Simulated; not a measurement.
# Electrostatic potential of Ir(211)

A slab of Ir(211) between vacuum on both sides (PBE-D3(BJ), 22 × 10 k-points in the plane). The curve is the electrostatic potential energy of an electron, averaged over planes parallel to the surface; zero is the Fermi level.

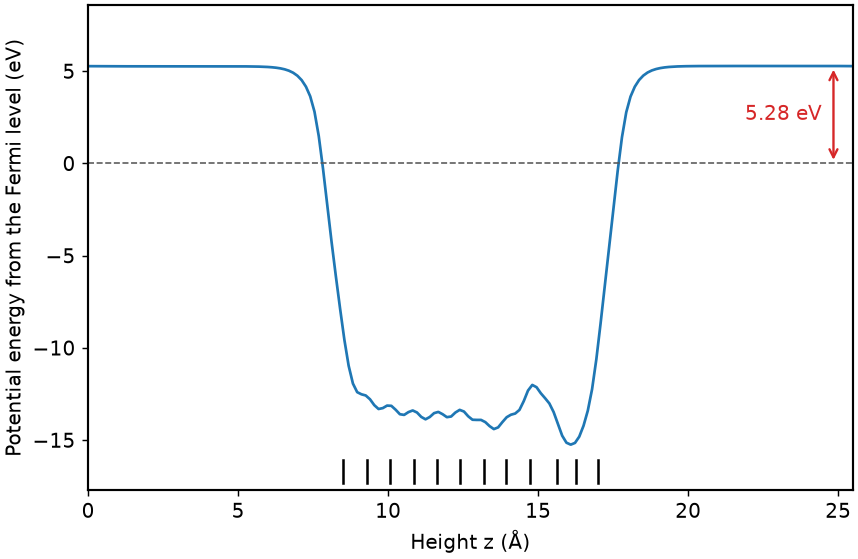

Away from the slab the potential is flat, and its height above the Fermi level is the work function: 5.28 eV on the upper face and 5.27 eV on the lower one. The ticks at the foot mark the 12 atomic layers, 8.5 Å from the first to the last. Near the lower face the layers keep the bulk's spacing, near the upper one they are relaxed. Near the atoms the curve depends on how their cores are smoothed; only its flat parts count here.

Values given without a source come from calculations.

Run time: 3.3 min on 4 threads of AMD EPYC 7R13 (Zen 3), shared host (SCF and DOS, PBE-D3(BJ), Ir, 12 atoms, k-mesh 22×10×1, cutoff 420 eV).
